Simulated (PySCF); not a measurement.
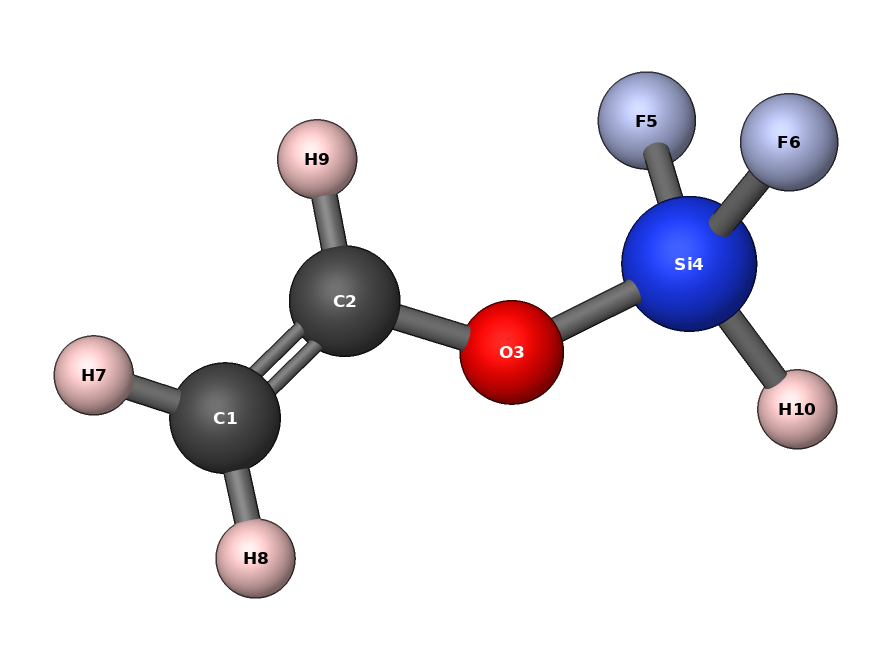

The questions are on isotropic NMR shieldings of the C atoms. Geometry: an image of a reaction path computed with GFN2-xTB, not a minimum. Method: GIAO PBE0/pcSseg-1 NMR shielding, non-relativistic, gas phase (PySCF 2.14.0).

Give the isotropic NMR shieldings of the C atoms atom by atom.

```json
{"atom": "C1", "σ (ppm)": "81.7"}
{"atom": "C2", "σ (ppm)": "36.8"}
```

Run time: the PBE0/pcSseg-1 NMR shielding run behind this (10 atoms in its input) took 21 s (wall time) on one thread (processor not recorded).
